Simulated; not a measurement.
**Run report: LaBiO$_{3}$, geometry relaxation (part 1 of 3)**

LaBiO$_{3}$ (10 atoms in the cell), computed with DFT, r2SCAN+rVV10, plane waves, PAW, no spin polarisation.

The structure was built on a prototype by a generator; it need not be a known phase. The geometry comes from this level: PBEsol. Figures and captions count atoms from 1; the log counts them from 0 in places.

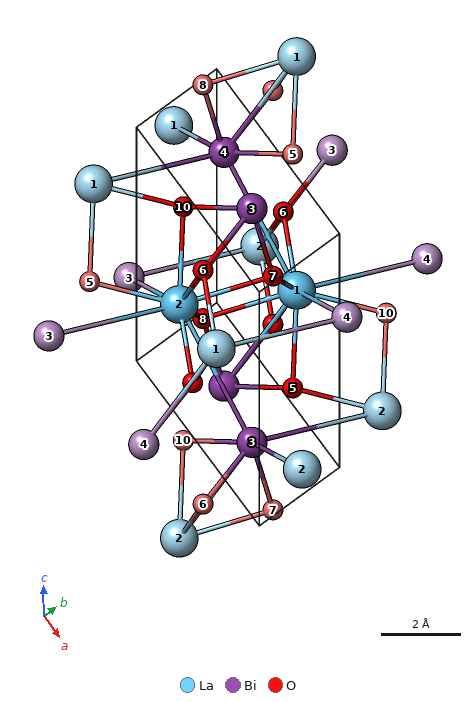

Fig. 1: The structure as given in the input (ball-and-stick view of the cell of the calculation, seen slightly off an axis; neighbours outside the cell are drawn fainter; atoms are numbered from 1 in the order of the input). An atom can appear more than once, as a periodic image.

### The input
```yaml
crystal:
  lattice:
    - [6.2604549881, -0.037724786, -0.0396923795]
    - [-3.095295757, 5.4424643211, -0.0012244189]
    - [-3.1120289727, -1.7699895694, 4.9911930892]
  atoms:
    - { symbol: La, position: [0.7369309413, 0.8684344421, 0.605326327] }
    - { symbol: La, position: [0.2630708748, 0.1315641576, 0.3946747435] }
    - { symbol: Bi, position: [0.7089059716, 0.3544525285, 0.063334729] }
    - { symbol: Bi, position: [0.2910904441, 0.645547302, 0.9366657879] }
    - { symbol: O, position: [0.7677985032, 0.7722109183, 0.2330312687] }
    - { symbol: O, position: [0.5394587452, 1.0046015982, 0.7670474139] }
    - { symbol: O, position: [0.7624337701, 0.5347508925, 0.7671541743] }
    - { symbol: O, position: [0.2375640596, 0.4652480278, 0.232842006] }
    - { symbol: O, position: [0.4605412, -0.0046000934, 0.2329509162] }
    - { symbol: O, position: [0.2322034901, 0.2277892265, 0.7669736333] }
kpoints:
  mp_grid: { grid: [6, 6, 6] }
hamiltonian:
  xc: r2scan
  dispersion: rvv10
scf:
  occupations: { method: fermi_dirac, width: 0.03 }
relax:
  f_tol: 0.01
  cell: {}
  max_steps: 120
```

Launched with:
```bash
dft run input.yaml --threads 4 --pin off --max-ram 4608MiB --backend cpu --events-out ev --progress --plain --runs-dir out
```

### The program's output
```
Warning: the atoms were moved onto the symmetric positions of the space group found under crystal.symmetry.tolerance 1.0e-5 (fractional; no operation is sought that the atoms, as they stand in a round, miss by more than twice it, and no atom is moved by as much as it), and the run uses the moved positions. Before a round's move an operation carried an atom to 2.43e-5 Å from where it should land, the largest such distance. Atom 4 (counting from 0) moved farthest, by 1.29e-5 Å; the longest move in fractions of the cell, of whichever atom, is 0.26 of the tolerance, in 1 round. To run the atoms as typed, lower crystal.symmetry.tolerance until the operations that they miss are no longer found, or set crystal.symmetry.detect: false (a key that needs symmetry detection or time reversal refuses this as the deck is read). The positions used, in the order of the run's atom list: position: [0.7369300332500001, 0.8684351422500001, 0.60532579175]; position: [0.26306996675, 0.13156485775, 0.39467420825000005]; position: [0.7089077637500001, 0.35445261325, 0.06333447055000006]; position: [0.29109223625, 0.6455473867500001, 0.93666552945]; position: [0.76779750655, 0.7722108459000001, 0.23302881770000003]; position: [0.5394587726000001, 1.0046008458000002, 0.76704824885]; position: [0.7624348552500001, 0.53475143235, 0.76715608415]; position: [0.23756514474999998, 0.46524856765000006, 0.23284391585000005]; position: [0.4605412274, -0.00460084580000002, 0.23295175115000005]; position: [0.23220249345000002, 0.2277891541, 0.7669711823];
Engine: dft, aarch64-unknown-linux-gnu
Pseudopotentials: kind: paw
Pseudopotential: La, paw, valence charge 11, recommended cutoff 500 eV (meta_gga), La.paw
Pseudopotential: Bi, paw, valence charge 15, recommended cutoff 500 eV (meta_gga), Bi.paw
Pseudopotential: O, paw, valence charge 6, recommended cutoff 500 eV (meta_gga), O.paw
Functional definition: r2SCAN+rVV10
  parameter k0 = 0.174
  parameter k1 = 0.065
  parameter a1 = 4.9479
  exchange = r2scan_x(k0 = k0, k1 = k1, a1 = a1)
  correlation = r2scan_c + rvv10(11.95, 0.0093)
Crystal: 10 atoms, lattice volume = 168.575 Å³
Basis set: ecut = 500 eV, 4305 PW (Γ), exchange–correlation on 216×216×216 points (64 copies of the dense FFT grid, shifted against one another)
Bands: 54, of which v1, the nominal top of the filled ones, is band 44 counted from 1 (43 counted from 0)
Symmetry: 2 space group operations
Space group: P-1 (ITA 2), of the structure as read, at distance tolerance 5.5e-5 Å
k-points: 112 of 216
Non-local potential: La, projectors of the file, l = 0: 3, l = 1: 2, l = 2: 2, l = 3: 3
Non-local potential: Bi, projectors of the file, l = 0: 2, l = 1: 2, l = 2: 2, l = 3: 2
Non-local potential: O, projectors of the file, l = 0: 2, l = 1: 2, l = 2: 1
PAW form: soft (Blöchl's): semilocal exchange-correlation on the pseudo side does not see the compensation charge
rVV10 density: all electrons in the spheres
PAW frozen core: La, regenerated for the run's functional (the file was generated under x = pbe(κ = 0.804, μ = 0.2195149727645171), c = pbe(β = 0.06672455060314922))
PAW frozen core: Bi, regenerated for the run's functional (the file was generated under x = pbe(κ = 0.804, μ = 0.2195149727645171), c = pbe(β = 0.06672455060314922))
PAW frozen core: O, regenerated for the run's functional (the file was generated under x = pbe(κ = 0.804, μ = 0.2195149727645171), c = pbe(β = 0.06672455060314922))
PAW one-centre angular grid: La, 974 points (default); XC on 160 Gauss nodes
PAW one-centre angular grid: Bi, 590 points (default); XC on 160 Gauss nodes
PAW one-centre angular grid: O, 302 points (default); XC on 160 Gauss nodes
Initial density: superposition of atomic densities (neutral atoms: chi_scale 0, normalization atom), corrected by the library's trained network
Initial wavefunctions: pseudopotential atomic-orbital guess
Functional: x = r2scan, c = r2scan + rvv10(b = 11.95, C = 0.0093); τ floored in thin density (d = 2e-4 eV/Å³)
SCF iter   1: F=—  HF=-40759.127453 eV  |F-HF|=—  |Δ(HF+E_count)|=         —  Δρ=9.68e-3  dr2=2.17e-1  dr2_τ=3.37e-1  ethr=1.77e-3  ⟨swp⟩=8.3  Hψ=29364  notcnv=0  defer=33
preconditioner: auto → Resta (q_TF=auto, 2.448 Å⁻¹)  ε∞=3.5  [insulator: Δε(μ)=3.195 eV  Ē_g=16.417 eV  σ=0.030 eV  W_gap=1.00  n_scr=50 (ndim 8)  ℏωp=26.2 eV  f_vac=0.030  D(μ)=0.00/eV (n_scr^D=0)  ε∞_Penn≈3.5]
SCF iter   2: F=—  HF=-40759.363663 eV  |F-HF|=—  |Δ(HF+E_count)|=   2.36e-1  Δρ=4.98e-3  dr2=2.49e-2  dr2_τ=5.49e-3  ethr=2.47e-4  ⟨swp⟩=4.4  Hψ=13580  notcnv=0  defer=592
SCF iter   3: F=—  HF=-40759.359934 eV  |F-HF|=—  |Δ(HF+E_count)|=   3.73e-3  Δρ=1.63e-3  dr2=3.86e-3  dr2_τ=4.06e-4  ethr=2.83e-5  ⟨swp⟩=4.7  Hψ=9982  notcnv=0  defer=256
automatic band count: iteration 3 solves 51 bands in place of 54: the levels show a gap, and the empty bands left out lie too high to hold charge; the band table lists the bands solved (type scf.n_extra_bands for more)
SCF iter   4: F=—  HF=-40759.359719 eV  |F-HF|=—  |Δ(HF+E_count)|=   2.16e-4  Δρ=5.35e-4  dr2=2.81e-4  dr2_τ=4.11e-5  ethr=4.38e-6  ⟨swp⟩=4.0  Hψ=10389  notcnv=0  defer=256
SCF iter   5: F=—  HF=-40759.359754 eV  |F-HF|=—  |Δ(HF+E_count)|=   3.52e-5  Δρ=1.38e-4  dr2=3.72e-5  dr2_τ=1.97e-6  ethr=3.19e-7  ⟨swp⟩=2.2  Hψ=10627  notcnv=0  defer=259
SCF iter   6: F=—  HF=-40759.359619 eV  |F-HF|=—  |Δ(HF+E_count)|=   1.35e-4  Δρ=2.37e-5  dr2=9.77e-7  dr2_τ=9.03e-8  ethr=4.23e-8  ⟨swp⟩=2.1  Hψ=10393  notcnv=0  defer=259
SCF iter   7: F=—  HF=-40759.359619 eV  |F-HF|=—  |Δ(HF+E_count)|=   2.76e-7  Δρ=2.05e-5  dr2=7.17e-7  dr2_τ=6.02e-8  ethr=1.14e-10  ⟨swp⟩=6.0  Hψ=27097  notcnv=0
SCF iter   8: F=-40759.359619 eV  HF=-40759.359619 eV  |F-HF|=6.13e-8  |Δ(HF+E_count)|=   1.07e-7  Δρ=7.02e-6  dr2=9.59e-8  dr2_τ=5.49e-9  ethr=1.14e-10  ⟨swp⟩=4.0  Hψ=26509  notcnv=0
SCF 1 converged in 8 iterations: F = -40759.359619 eV  dr2 = 9.59e-8
  greatest PAW one-centre occupation: 0.991 electrons in one spin orbital (limit 2), on the Bi atom at site 3 (counted from 0), in its partial waves of l = 2
relax step   1: F+E_penalty+E_count = -40759.35961887 eV  Δ(F+E_penalty+E_count) = +0.000e0 eV  max|allowed force component| = 2.197e-1 eV/Å  Δτ_max = 0.0000 Å  P = +0.777 GPa  Ω = 168.575 Å³  (8 SCF iters, dr2 threshold 1.00e-7 eV, accepted)
Crystal: 10 atoms, lattice volume = 168.620 Å³
Basis set: ecut = 500 eV, 4241 PW (Γ), exchange–correlation on 216×216×216 points (64 copies of the dense FFT grid, shifted against one another)
rVV10 density: all electrons in the spheres
Initial density: handed on by an earlier stage of this run
Initial wavefunctions: those handed on with the density
iter 1 solved again at ethr=2.10e-4 eV; its pass at ethr=3.10e-3 eV (dr2=1.85e-1 eV) is discarded
SCF iter   1: F=—  HF=-40759.117369 eV  |F-HF|=—  |Δ(HF+E_count)|=         —  Δρ=1.23e-2  dr2=1.92e-1  dr2_τ=2.03e0  ethr=2.10e-4  ⟨swp⟩=3.0  Hψ=34279  notcnv=0
automatic band count: iteration 1 solves 51 bands in place of 54: the levels show a gap, and the empty bands left out lie too high to hold charge; the band table lists the bands solved (type scf.n_extra_bands for more)
preconditioner: auto → Resta (q_TF=auto, 2.448 Å⁻¹)  ε∞=3.8  [insulator: Δε(μ)=3.029 eV  Ē_g=15.726 eV  σ=0.030 eV  W_gap=1.00  n_scr=50 (ndim 8)  ℏωp=26.2 eV  f_vac=0.018  D(μ)=0.00/eV (n_scr^D=0)  ε∞_Penn≈3.8]
SCF iter   2: F=—  HF=-40759.306923 eV  |F-HF|=—  |Δ(HF+E_count)|=   1.90e-1  Δρ=6.22e-3  dr2=4.53e-2  dr2_τ=4.14e-3  ethr=2.10e-4  ⟨swp⟩=5.7  Hψ=13204  notcnv=0  defer=2
SCF iter   3: F=—  HF=-40759.307997 eV  |F-HF|=—  |Δ(HF+E_count)|=   1.07e-3  Δρ=3.18e-3  dr2=1.35e-2  dr2_τ=2.42e-3  ethr=5.14e-5  ⟨swp⟩=4.3  Hψ=11374  notcnv=0  defer=30
SCF iter   4: F=—  HF=-40759.306532 eV  |F-HF|=—  |Δ(HF+E_count)|=   1.46e-3  Δρ=7.70e-4  dr2=8.63e-4  dr2_τ=6.54e-5  ethr=1.54e-5  ⟨swp⟩=4.1  Hψ=11802  notcnv=0  defer=75
SCF iter   5: F=—  HF=-40759.306734 eV  |F-HF|=—  |Δ(HF+E_count)|=   2.01e-4  Δρ=2.15e-4  dr2=6.57e-5  dr2_τ=5.37e-6  ethr=9.81e-7  ⟨swp⟩=2.2  Hψ=10513  notcnv=0  defer=128
SCF iter   6: F=—  HF=-40759.306763 eV  |F-HF|=—  |Δ(HF+E_count)|=   2.97e-5  Δρ=5.27e-5  dr2=3.01e-6  dr2_τ=2.20e-7  ethr=7.46e-8  ⟨swp⟩=2.0  Hψ=9938  notcnv=0  defer=128
SCF iter   7: F=-40759.306766 eV  HF=-40759.306766 eV  |F-HF|=1.86e-7  |Δ(HF+E_count)|=   2.93e-6  Δρ=1.60e-5  dr2=4.02e-7  dr2_τ=4.03e-8  ethr=1.14e-9  ⟨swp⟩=6.0  Hψ=25243  notcnv=0
SCF 2 converged in 7 iterations: F = -40759.306766 eV  dr2 = 4.02e-7
  greatest PAW one-centre occupation: 0.990 electrons in one spin orbital (limit 2), on the Bi atom at site 3 (counted from 0), in its partial waves of l = 2
relax step   2: F+E_penalty+E_count = -40759.30676593 eV  Δ(F+E_penalty+E_count) = +5.285e-2 eV  max|allowed force component| = 6.723e-1 eV/Å  Δτ_max = 0.1016 Å  P = -2.833 GPa  Ω = 168.620 Å³  energy of the carried Pulay correction = -1.859e-5 eV  (7 SCF iters, dr2 threshold 1.00e-6 eV, rejected (line search))
Crystal: 10 atoms, lattice volume = 167.832 Å³
Basis set: ecut = 500 eV, 4247 PW (Γ), exchange–correlation on 216×216×216 points (64 copies of the dense FFT grid, shifted against one another)
rVV10 density: all electrons in the spheres
iter 1 solved again at ethr=9.50e-5 eV; its pass at ethr=3.10e-3 eV (dr2=8.36e-2 eV) is discarded
SCF iter   1: F=—  HF=-40759.144629 eV  |F-HF|=—  |Δ(HF+E_count)|=         —  Δρ=8.22e-3  dr2=8.70e-2  dr2_τ=8.10e-1  ethr=9.50e-5  ⟨swp⟩=3.2  Hψ=34473  notcnv=0
automatic band count: iteration 1 solves 51 bands in place of 54: the levels show a gap, and the empty bands left out lie too high to hold charge; the band table lists the bands solved (type scf.n_extra_bands for more)
preconditioner: auto → Resta (q_TF=auto, 2.450 Å⁻¹)  ε∞=3.7  [insulator: Δε(μ)=2.993 eV  Ē_g=15.857 eV  σ=0.030 eV  W_gap=1.00  n_scr=50 (ndim 8)  ℏωp=26.3 eV  f_vac=0.029  D(μ)=0.00/eV (n_scr^D=0)  ε∞_Penn≈3.7]
SCF iter   2: F=—  HF=-40759.391235 eV  |F-HF|=—  |Δ(HF+E_count)|=   2.47e-1  Δρ=3.63e-3  dr2=1.53e-2  dr2_τ=1.09e-3  ethr=9.50e-5  ⟨swp⟩=5.0  Hψ=15076  notcnv=0
SCF iter   3: F=—  HF=-40759.391834 eV  |F-HF|=—  |Δ(HF+E_count)|=   5.98e-4  Δρ=1.53e-3  dr2=2.71e-3  dr2_τ=2.76e-4  ethr=1.74e-5  ⟨swp⟩=3.4  Hψ=9364  notcnv=0  defer=1
SCF iter   4: F=—  HF=-40759.392562 eV  |F-HF|=—  |Δ(HF+E_count)|=   7.28e-4  Δρ=4.71e-4  dr2=3.43e-4  dr2_τ=4.37e-5  ethr=3.08e-6  ⟨swp⟩=2.3  Hψ=11037  notcnv=0  defer=3
SCF iter   5: F=—  HF=-40759.392540 eV  |F-HF|=—  |Δ(HF+E_count)|=   2.12e-5  Δρ=1.94e-4  dr2=4.99e-5  dr2_τ=4.47e-6  ethr=3.90e-7  ⟨swp⟩=2.0  Hψ=9496  notcnv=0  defer=3
SCF iter   6: F=—  HF=-40759.392550 eV  |F-HF|=—  |Δ(HF+E_count)|=   9.58e-6  Δρ=4.14e-5  dr2=2.93e-6  dr2_τ=1.48e-7  ethr=5.67e-8  ⟨swp⟩=2.0  Hψ=10064  notcnv=0  defer=3
SCF iter   7: F=—  HF=-40759.392426 eV  |F-HF|=—  |Δ(HF+E_count)|=   1.24e-4  Δρ=9.74e-6  dr2=1.89e-7  dr2_τ=1.13e-8  ethr=3.33e-9  ⟨swp⟩=2.0  Hψ=10321  notcnv=0  defer=3
SCF iter   8: F=—  HF=-40759.392426 eV  |F-HF|=—  |Δ(HF+E_count)|=   1.08e-7  Δρ=1.11e-5  dr2=1.87e-7  dr2_τ=2.08e-8  ethr=2.15e-10  ⟨swp⟩=2.4  Hψ=10209  notcnv=0  defer=3
SCF iter   9: F=—  HF=-40759.392426 eV  |F-HF|=—  |Δ(HF+E_count)|=   3.38e-8  Δρ=1.58e-6  dr2=3.77e-9  dr2_τ=3.83e-10  ethr=2.13e-10  ⟨swp⟩=2.0  Hψ=8734  notcnv=0  defer=3
SCF iter  10: F=—  HF=-40759.392426 eV  |F-HF|=—  |Δ(HF+E_count)|=  5.53e-10  Δρ=2.19e-7  dr2=1.17e-10  dr2_τ=2.83e-12  ethr=4.29e-12  ⟨swp⟩=2.0  Hψ=10281  notcnv=0  defer=3
SCF iter  11: F=-40759.392426 eV  HF=-40759.392426 eV  |F-HF|=7.28e-12  |Δ(HF+E_count)|=  7.28e-12  Δρ=6.48e-8  dr2=8.37e-12  dr2_τ=4.82e-13  ethr=1.00e-12  ⟨swp⟩=5.0  Hψ=25426  notcnv=0
SCF 3 converged in 11 iterations: F = -40759.392426 eV  dr2 = 8.37e-12
relax step   3: F+E_penalty+E_count = -40759.39242568 eV  Δ(F+E_penalty+E_count) = -3.281e-2 eV  max|allowed force component| = 8.192e-2 eV/Å  Δτ_max = 0.0329 Å  P = +0.323 GPa  Ω = 167.832 Å³  energy of the carried Pulay correction = +3.072e-4 eV  (11 SCF iters, accepted)
Crystal: 10 atoms, lattice volume = 168.810 Å³
Basis set: ecut = 500 eV, 4259 PW (Γ), exchange–correlation on 216×216×216 points (64 copies of the dense FFT grid, shifted against one another)
rVV10 density: all electrons in the spheres
iter 1 solved again at ethr=4.93e-6 eV; its pass at ethr=3.10e-3 eV (dr2=4.34e-3 eV) is discarded
SCF iter   1: F=—  HF=-40759.380186 eV  |F-HF|=—  |Δ(HF+E_count)|=         —  Δρ=2.07e-3  dr2=4.38e-3  dr2_τ=6.37e-2  ethr=4.93e-6  ⟨swp⟩=3.1  Hψ=35448  notcnv=0
automatic band count: iteration 1 solves 51 bands in place of 54: the levels show a gap, and the empty bands left out lie too high to hold charge; the band table lists the bands solved (type scf.n_extra_bands for more)
preconditioner: auto → Resta (q_TF=auto, 2.448 Å⁻¹)  ε∞=3.7  [insulator: Δε(μ)=3.147 eV  Ē_g=15.841 eV  σ=0.030 eV  W_gap=1.00  n_scr=50 (ndim 8)  ℏωp=26.2 eV  f_vac=0.029  D(μ)=0.00/eV (n_scr^D=0)  ε∞_Penn≈3.7]
SCF iter   2: F=—  HF=-40759.393911 eV  |F-HF|=—  |Δ(HF+E_count)|=   1.37e-2  Δρ=9.71e-4  dr2=1.23e-3  dr2_τ=6.83e-5  ethr=4.93e-6  ⟨swp⟩=2.0  Hψ=10712  notcnv=0
SCF iter   3: F=—  HF=-40759.393879 eV  |F-HF|=—  |Δ(HF+E_count)|=   3.17e-5  Δρ=3.90e-4  dr2=1.83e-4  dr2_τ=2.60e-5  ethr=1.40e-6  ⟨swp⟩=2.7  Hψ=10696  notcnv=0
SCF iter   4: F=—  HF=-40759.393766 eV  |F-HF|=—  |Δ(HF+E_count)|=   1.13e-4  Δρ=1.72e-4  dr2=4.11e-5  dr2_τ=6.98e-6  ethr=2.08e-7  ⟨swp⟩=2.0  Hψ=9656  notcnv=0
SCF iter   5: F=—  HF=-40759.393770 eV  |F-HF|=—  |Δ(HF+E_count)|=   3.96e-6  Δρ=7.13e-5  dr2=6.14e-6  dr2_τ=5.22e-7  ethr=4.67e-8  ⟨swp⟩=2.0  Hψ=9468  notcnv=0
SCF iter   6: F=-40759.393773 eV  HF=-40759.393773 eV  |F-HF|=7.71e-8  |Δ(HF+E_count)|=   2.45e-6  Δρ=9.98e-6  dr2=1.19e-7  dr2_τ=1.11e-8  ethr=6.12e-10  ⟨swp⟩=4.0  Hψ=30549  notcnv=0
SCF 4 converged in 6 iterations: F = -40759.393773 eV  dr2 = 1.19e-7
relax step   4: F+E_penalty+E_count = -40759.39377270 eV  Δ(F+E_penalty+E_count) = -1.347e-3 eV  max|allowed force component| = 1.104e-1 eV/Å  Δτ_max = 0.0150 Å  P = -0.752 GPa  Ω = 168.810 Å³  energy of the carried Pulay correction = -9.675e-5 eV  (6 SCF iters, dr2 threshold 5.39e-7 eV, accepted)
Crystal: 10 atoms, lattice volume = 168.140 Å³
Basis set: ecut = 500 eV, 4229 PW (Γ), exchange–correlation on 216×216×216 points (64 copies of the dense FFT grid, shifted against one another)
rVV10 density: all electrons in the spheres
iter 1 solved again at ethr=5.54e-7 eV; its pass at ethr=3.10e-3 eV (dr2=4.87e-4 eV) is discarded
SCF iter   1: F=—  HF=-40759.394975 eV  |F-HF|=—  |Δ(HF+E_count)|=         —  Δρ=5.40e-4  dr2=4.63e-4  dr2_τ=2.40e-3  ethr=5.54e-7  ⟨swp⟩=3.0  Hψ=32393  notcnv=0
automatic band count: iteration 1 solves 51 bands in place of 54: the levels show a gap, and the empty bands left out lie too high to hold charge; the band table lists the bands solved (type scf.n_extra_bands for more)
preconditioner: auto → Resta (q_TF=auto, 2.449 Å⁻¹)  ε∞=3.7  [insulator: Δε(μ)=3.145 eV  Ē_g=15.867 eV  σ=0.030 eV  W_gap=1.00  n_scr=50 (ndim 8)  ℏωp=26.2 eV  f_vac=0.027  D(μ)=0.00/eV (n_scr^D=0)  ε∞_Penn≈3.7]
SCF iter   2: F=—  HF=-40759.396531 eV  |F-HF|=—  |Δ(HF+E_count)|=   1.56e-3  Δρ=2.33e-4  dr2=1.14e-4  dr2_τ=5.00e-6  ethr=5.26e-7  ⟨swp⟩=2.0  Hψ=10636  notcnv=0
SCF iter   3: F=—  HF=-40759.396521 eV  |F-HF|=—  |Δ(HF+E_count)|=   9.46e-6  Δρ=6.48e-5  dr2=5.68e-6  dr2_τ=5.22e-7  ethr=1.29e-7  ⟨swp⟩=2.7  Hψ=9969  notcnv=0
SCF iter   4: F=—  HF=-40759.396524 eV  |F-HF|=—  |Δ(HF+E_count)|=   2.22e-6  Δρ=2.79e-5  dr2=1.27e-6  dr2_τ=1.14e-7  ethr=1.14e-9  ⟨swp⟩=5.2  Hψ=24961  notcnv=0
SCF iter   5: F=-40759.396523 eV  HF=-40759.396524 eV  |F-HF|=3.64e-7  |Δ(HF+E_count)|=   8.57e-8  Δρ=1.88e-5  dr2=5.18e-7  dr2_τ=5.76e-8  ethr=1.14e-9  ⟨swp⟩=5.0  Hψ=23379  notcnv=0
SCF 5 converged in 5 iterations: F = -40759.396523 eV  dr2 = 5.18e-7
relax step   5: F+E_penalty+E_count = -40759.39652338 eV  Δ(F+E_penalty+E_count) = -2.751e-3 eV  max|allowed force component| = 2.831e-2 eV/Å  Δτ_max = 0.0029 Å  P = -0.168 GPa  Ω = 168.140 Å³  energy of the carried Pulay correction = +1.796e-4 eV  (5 SCF iters, dr2 threshold 1.00e-6 eV, accepted)
Crystal: 10 atoms, lattice volume = 168.128 Å³
rVV10 density: all electrons in the spheres
iter 1 solved again at ethr=5.39e-7 eV; its pass at ethr=3.10e-3 eV (dr2=4.74e-4 eV) is discarded
```

Time and hardware: the r2SCAN+rVV10 relaxation behind this (10 atoms in its input) took 5.9 min of wall time on 4 threads of Arm Neoverse V1, with a peak memory of 1.9 GiB. The host was shared with other jobs. The program was a development build.
